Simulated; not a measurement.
**C6H4BF7O2: density, localisation and related maps**

```yaml
atoms:
  - { symbol: C, position_ang: [-0.3318, -0.0034, 2.8606] }
  - { symbol: B, position_ang: [0.4097, 0.2389, 1.4963] }
  - { symbol: F, position_ang: [1.6723, 0.7589, 1.5238] }
  - { symbol: O, position_ang: [-0.4110, 1.1913, 0.5842] }
  - { symbol: C, position_ang: [-0.3784, 1.0831, -0.6725] }
  - { symbol: C, position_ang: [-1.0315, 2.2512, -1.4138] }
  - { symbol: F, position_ang: [-0.4370, 3.3901, -1.0840] }
  - { symbol: F, position_ang: [-0.9422, 2.0949, -2.7325] }
  - { symbol: F, position_ang: [-2.3172, 2.3303, -1.0863] }
  - { symbol: C, position_ang: [0.1355, -0.0042, -1.3581] }
  - { symbol: C, position_ang: [0.5109, -1.0812, -0.5737] }
  - { symbol: C, position_ang: [0.8897, -2.4245, -1.2003] }
  - { symbol: F, position_ang: [0.0199, -3.3573, -0.8266] }
  - { symbol: F, position_ang: [2.1015, -2.7879, -0.8018] }
  - { symbol: F, position_ang: [0.8859, -2.3540, -2.5293] }
  - { symbol: O, position_ang: [0.5234, -1.0826, 0.6880] }
  - { symbol: H, position_ang: [0.2386, -0.6943, 3.4865] }
  - { symbol: H, position_ang: [-1.3327, -0.4209, 2.7271] }
  - { symbol: H, position_ang: [-0.4308, 0.9348, 3.4120] }
  - { symbol: H, position_ang: [0.1338, -0.0540, -2.4334] }
```

Geometry: PBE0-D4/def2-TZVP.

Theory: RKS PBE0-D4/def2-TZVPP.

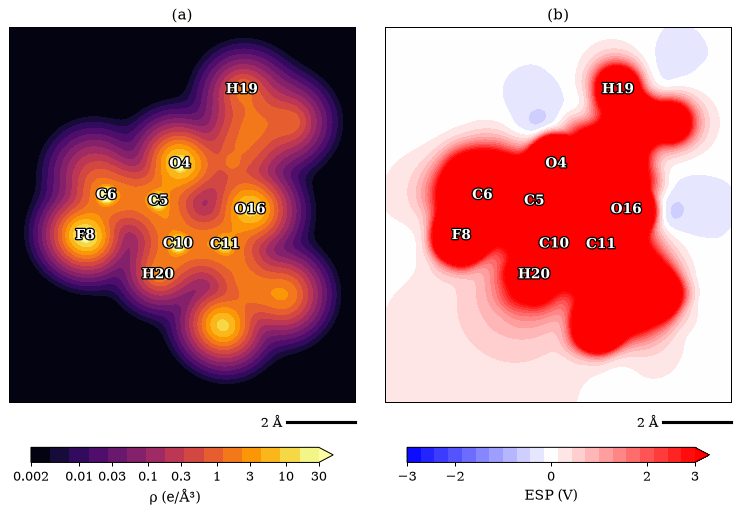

Figure 1. (a) electron density; (b) molecular electrostatic potential on the plane of atoms C5, C10 and H20.

### Interpret the plot.

The section cuts through O, C, F and H sites. C–O (1.26 Å): ρ at the midpoint is about 2.9 e/Å³. C–F (1.33 Å): ρ at the midpoint is about 2.4 e/Å³, with its minimum of 2 e/Å³ about 0.5 Å from C. C–C (1.38 Å): the density is about 2.2 e/Å³ at the midpoint. C–H (1.08 Å): ρ at the midpoint is about 2.1 e/Å³. In this plane, outside the dense part of the molecule, the potential is most negative (−0.5 V) near O4 and O16.

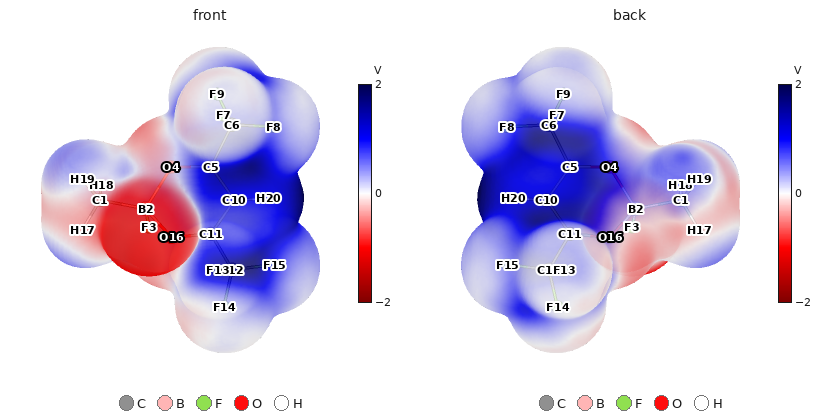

Figure 2. The molecular electrostatic potential painted on the density surface at 0.002 e/bohr³, seen from the front and from behind; red is negative and blue positive.

### Where is the surface potential most negative and most positive?

The most negative region (about −1.2 V, or −28 kcal/mol for a unit charge) lies over F3, the most positive (about +1.9 V, or +44 kcal/mol for a unit charge) over H20.

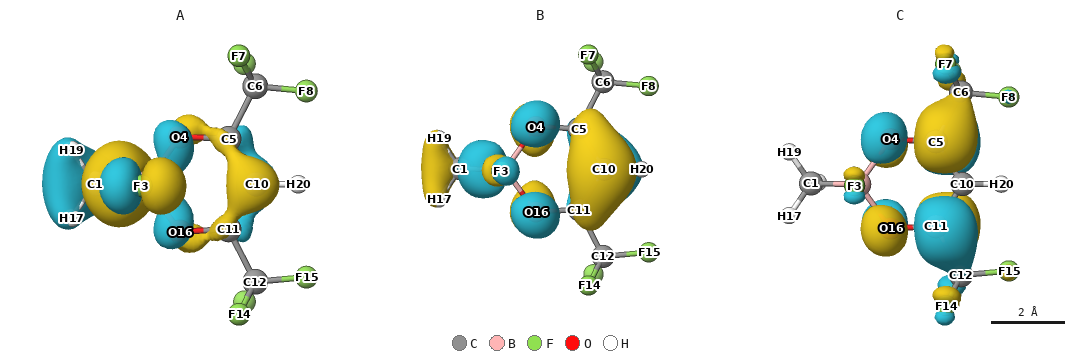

Figure 3. Three frontier orbitals at ±0.1 Å⁻³ᐟ² (yellow and cyan are the two phases), in no order.

### Which picture is the HOMO−1, the HOMO and the LUMO?

A is the HOMO−1 (−9.43 eV). By Hirshfeld shares it lies mainly on C1 (about 30 %), F3 (about 20 %) and B2 (about 15 %). B is the HOMO (−8.78 eV). Its weight (Hirshfeld) is mainly on C10 (about 30 %), O4 (about 15 %), O16 (about 15 %), C5 (about 10 %), C11 (about 10 %) and C1 (about 10 %). C is the LUMO (−3.63 eV). By Hirshfeld shares it lies mainly on C5 (about 25 %), C11 (about 25 %), O16 (about 15 %), O4 (about 15 %) and C10 (about 10 %).

### What is the HOMO–LUMO gap?

5.15 eV between the orbital energies.

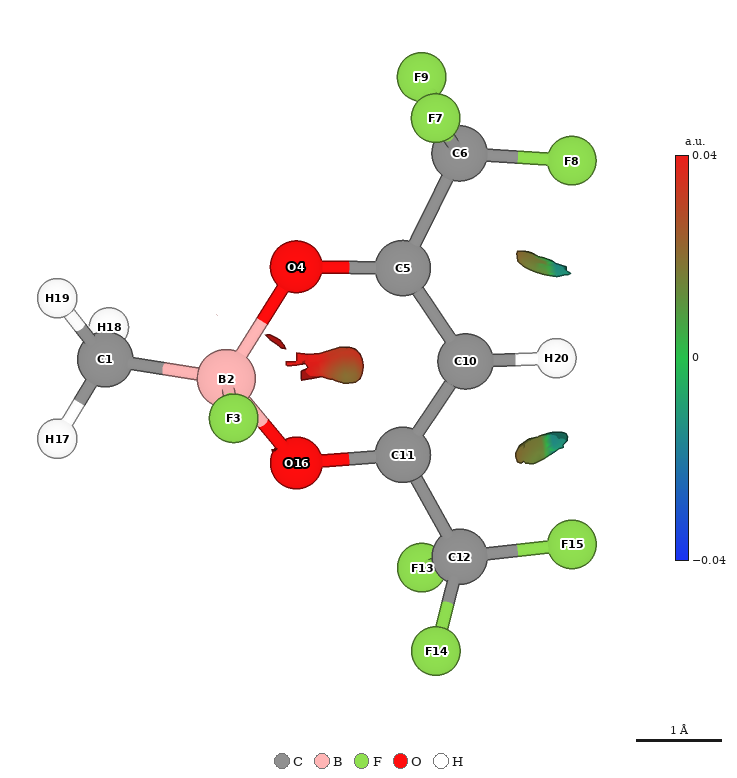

Figure 4. Non-covalent interaction (NCI) plot: the surface where the reduced density gradient is 0.5, for densities under 0.05 a.u., coloured by sign(λ₂)ρ; seen at a tilt.

### What holds or crowds the atoms apart from the covalent bonds?

- Between F15 and C12 on one side and C10 and H20 on the other: a weak contact, attractive (blue-green) on one side and crowded (olive to red) on the other
- Between H20 and C10 on one side and F8 and C6 on the other: a weak contact (green)
- Inside the ring or cage of B2, O4, C5, C10, C11 and O16: steric crowding (red)

Timing: the PBE0-D4/def2-TZVPP single point behind this (20 atoms in its input) took 7 s (wall time) on one NVIDIA H100 GPU, with 11 threads of AMD EPYC 7R13. The command was `dft run in.yaml --threads 11 --pin off --events-out ev --progress --plain --max-ram 174080MiB --backend cuda --devices 0, --max-vram 75GiB`. The host was shared, and the program was a development build.
